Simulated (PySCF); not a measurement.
# Excited-state calculation, with input and output: Si3H7BrO2

The run: excited-state calculation of Si3H7BrO2, SMILES [SiH3]O[SiH2]O[SiH2]Br. Method and program: TDDFT wB97X/def2-SVPD, vertical, gas phase, core orbitals frozen in the response (PySCF 2.14.0).

The geometry comes from this level: GFN2-xTB. It belongs to a series of runs on one base structure; here: wB97X/def2-SVPD; 12 states.

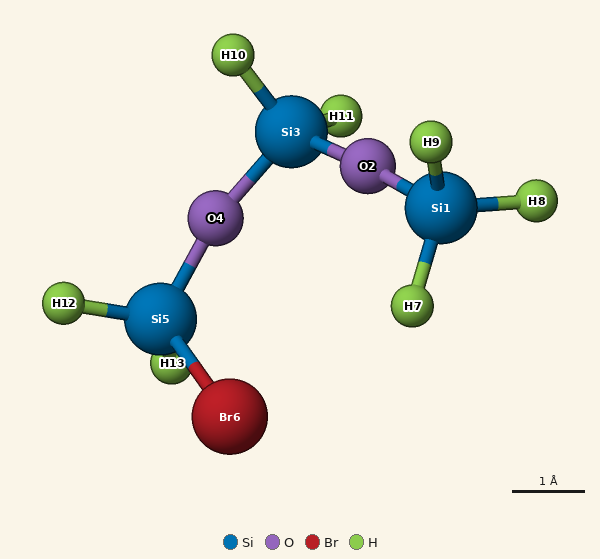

The input geometry (ball-and-stick view, seen at a tilt; atoms are numbered from 1 in the order of the input). Bond lengths as drawn: Br–Si 2.20 Å, H–Si 1.45 to 1.46 Å and O–Si 1.60 to 1.63 Å.

## Results in brief

```csv
quantity,value
outcome,converged
total energy,−3596.777685 hartree
HOMO,−10.67 eV
LUMO,1.86 eV
dipole moment,1.04 D
mean polarisability,98.83 a.u.
lowest singlet excitation,7.52 eV
hardware,"1 CPU thread, shared host"
wall time,2.1 min
peak memory,0.95 GiB
```

## Remarks

Settings noted for this run: wB97X/def2-SVPD; 12 states. Spin–orbit coupling is left out, which matters for the heavy atoms.

## Input file
```
{"job": {"kind": "uv", "xc": "wB97X", "basis": "def2-SVPD", "nstates": 12, "ntriplets": 2, "tda": false}, "charge": 0, "multiplicity": 1}
Si     2.325190     0.331471    -0.909330
O      1.277195    -0.247089     0.197881
Si     0.166048    -0.786808     1.215617
O     -1.313643    -0.357212     0.691109
Si    -2.518488     0.266356    -0.155941
Br    -1.716849     1.281691    -1.932262
H      1.552846     1.018489    -1.935972
H      3.209493     1.217517    -0.152670
H      3.033251    -0.849082    -1.404024
H      0.160352    -2.239829     1.185370
H      0.321939    -0.103589     2.488907
H     -3.342052    -0.823472    -0.645175
H     -3.159670     1.292044     0.645514
```

The first line tells a small driver script what to run in PySCF; the rest is the geometry in Å.

Launched with:
```bash
OMP_NUM_THREADS=1 python <driver script> task.json out
```

## What the program printed
```
coarse grid: 54232 points
cycle   1  E = -3596.5956659340  dE = -4.279e-01  |g| = 9.558e-01  |ddm| = 7.039e+00
cycle   2  E = -3596.5709889592  dE =  2.468e-02  |g| = 1.067e+00  |ddm| = 4.580e+00
cycle   3  E = -3596.7765711779  dE = -2.056e-01  |g| = 6.124e-02  |ddm| = 1.137e+00
cycle   4  E = -3596.7776667247  dE = -1.096e-03  |g| = 2.161e-02  |ddm| = 2.161e-01
cycle   5  E = -3596.7778246829  dE = -1.580e-04  |g| = 5.890e-03  |ddm| = 1.178e-01
cycle   6  E = -3596.7778318419  dE = -7.159e-06  |g| = 1.265e-03  |ddm| = 3.906e-02
final grid: 108872 points
cycle   7  E = -3596.7776848277  dE = -7.921e-07  |g| = 6.651e-04  |ddm| = 1.668e-02
cycle   8  E = -3596.7776849173  dE = -8.961e-08  |g| = 5.147e-04  |ddm| = 2.344e-03
cycle   9  E = -3596.7776849524  dE = -3.508e-08  |g| = 8.840e-05  |ddm| = 7.510e-04
cycle  10  E = -3596.7776849569  dE = -4.554e-09  |g| = 6.671e-05  |ddm| = 4.262e-04
cycle  11  E = -3596.7776849580  dE = -1.139e-09  |g| = 5.730e-06  |ddm| = 1.682e-04
cycle  12  E = -3596.7776849581  dE = -9.095e-12  |g| = 2.628e-06  |ddm| = 3.485e-05
```

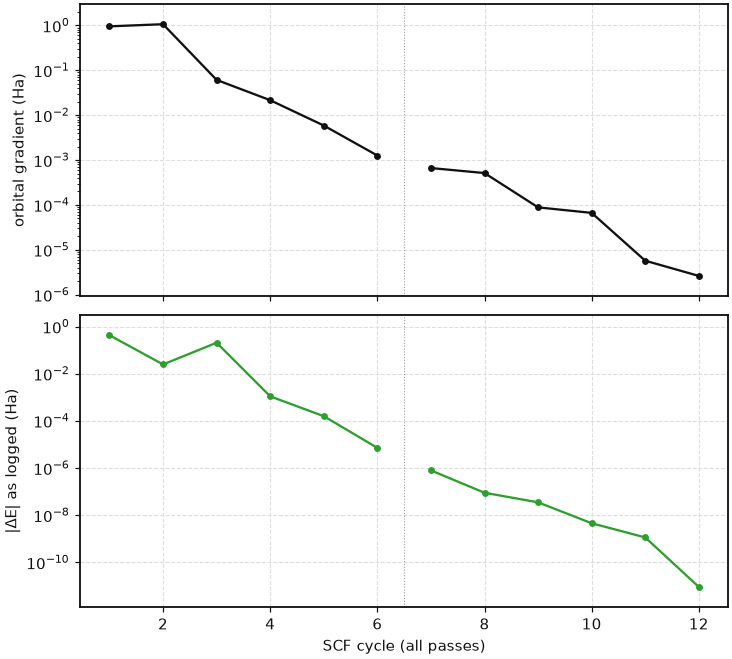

Convergence of the self-consistent field: orbital gradient and size of the energy change against the SCF cycle. The dotted line marks the change from a coarse to the final integration grid. The first 6 cycles use a coarse grid, the final grid takes over at cycle 7, and the field converges after 12 cycles in all.

```
converged SCF energy = -3596.7776849581

Static polarisability (au): isotropic 98.830, principal 86.844 102.883 106.763

Singlet excitations
state   eV       nm        f      main configurations
  1   7.5242    164.8   0.02673   H->L+1 0.69, H->L+3 0.08
  2   7.6994    161.0   0.01066   H-2->L 0.50, H-2->L+2 0.13
  3   7.7434    160.1   0.00051   H->L+2 0.49, H->L+3 0.16, H->L 0.10
  4   7.8421    158.1   0.04960   H-1->L+1 0.72
  5   7.9873    155.2   0.00811   H-3->L 0.48, H-3->L+2 0.18, H-1->L 0.11
  6   8.1757    151.6   0.01913   H-2->L+2 0.42, H-2->L 0.09, H-2->L+3 0.09
  7   8.2996    149.4   0.00323   H->L 0.35, H->L+4 0.15, H->L+3 0.14
  8   8.3123    149.2   0.02420   H-1->L+2 0.42, H-1->L 0.21, H-1->L+8 0.10
  9   8.5157    145.6   0.00420   H-4->L 0.20, H-2->L+5 0.08
 10   8.6175    143.9   0.10088   H-1->L 0.25, H-1->L+3 0.19, H-1->L+4 0.14
 11   8.6836    142.8   0.01441   H-4->L+1 0.21, H-2->L+1 0.18, H->L+7 0.11
 12   8.9061    139.2   0.00850   H-5->L+2 0.31, H-3->L+2 0.16, H-5->L 0.12

Triplet excitations (Tamm-Dancoff, eV): 7.1406 7.3837
```

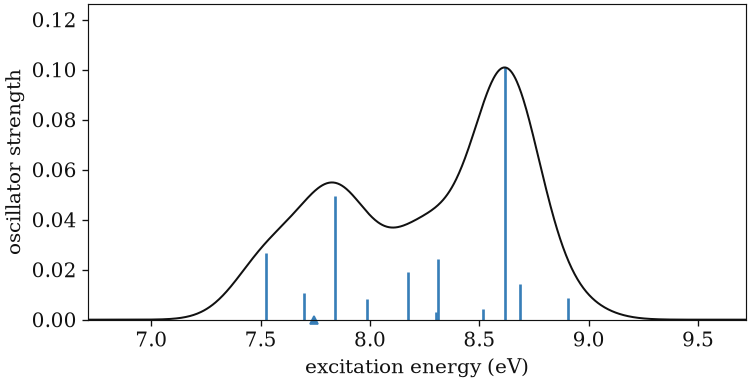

Computed excitations as sticks (degenerate states added up, dark ones marked on the axis), with a Gaussian envelope of 0.35 eV full width at half maximum, scaled to the tallest. Of the 12 states the lowest lies at 7.52 eV (f = 0.027); the strongest line is at 8.62 eV, or 144 nm (f = 0.101).

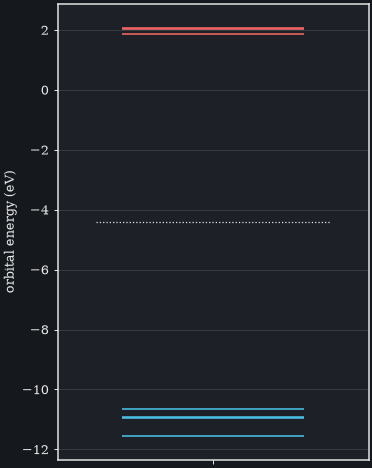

Orbital energies near the frontier; the dotted line parts filled from empty levels, and levels within 0.02 eV of each other stand side by side. Highest filled −10.67 eV, lowest empty 1.86 eV, 12.53 eV apart.

Hardware used: one thread of Intel Xeon at 2.5 GHz. The machine was shared with other jobs.
